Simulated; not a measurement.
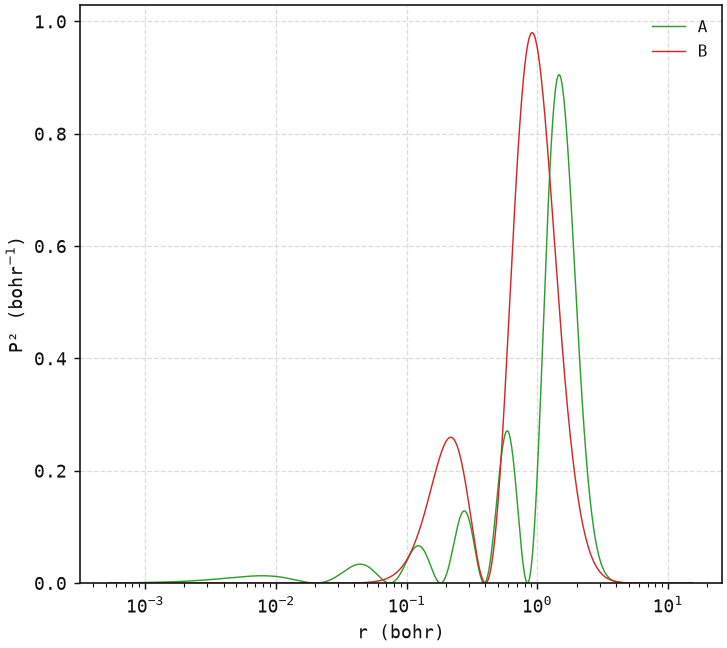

Atomic americium (Am) in the configuration [Rn] 5f7 7s2 (high spin). Theory: non-relativistic Kohn-Sham, LDA (Slater exchange, Perdew-Wang correlation), spin-polarised, spherical densities, point nucleus (computed with the in-house radial solver).

The plot shows the radial probability densities P² of 5f up and 6s up.

Q: Which curve belongs to which orbital?

Answer: A is 6s up; B is 5f up. 5f up: outer maximum at 0.913 bohr, ⟨r⟩ = 1.19 bohr, 1 node, eigenvalue −10.8 eV; 6s up: outer maximum at 1.47 bohr, ⟨r⟩ = 1.62 bohr, 5 nodes, eigenvalue −37.0 eV.

Timing: the run behind this needed 0.32 s of wall time on one thread (processor not recorded).
